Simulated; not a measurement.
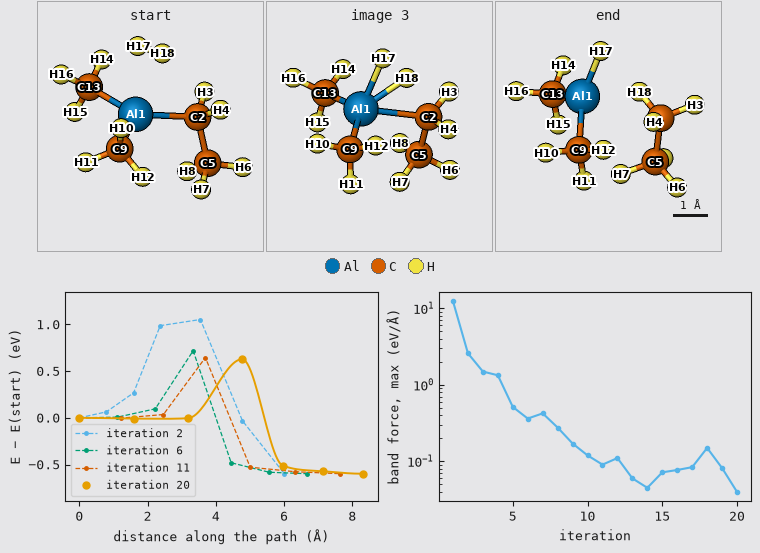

A nudged-elastic-band calculation for C₄H₁₃Al, made up at the start of C$_{4}$H$_{11}$Al and H$_{2}$. Images are numbered from 0 (start) to 6 (end). The plot follows the band through its iterations. A ball-and-stick model, seen from a free direction.

Theory: RKS LDA/6-31G*. Set-up: 5 movable images; climbing image; force threshold 0.05 eV/Å; iteration limit 60; starting path through a guess of the saddle point.

Question: Judge this run.

Answer: The result is final at these settings. The band converged in 20 iterations. The largest component of the band force went from 12 to 0.04 eV/Å. The climbing image converged on the top of the path. Its vibrational analysis gives one imaginary mode (1013i cm⁻¹), as a transition state must have. The first iteration put the highest image at 4.68 eV. The energy climbs by 0.63 eV to image 3 and then falls by 1.23 eV, so the end point sits at −0.60 eV.

Limits of the set-up: the start holds two separate molecules, 2.2 Å apart at their closest, whose relative position is a soft coordinate and is computed without a dispersion correction.

Wall time of the runs: LDA/6-31G* vibrational analysis, 5.3 min; LDA/6-31G* path search (18 atoms), 7 min. They ran on 2 threads of Intel Xeon at 2.5 GHz (Skylake/Cascade Lake). The times give a sense of scale, and aren't a controlled comparison. The hosts were shared with other jobs. The program was a development build.
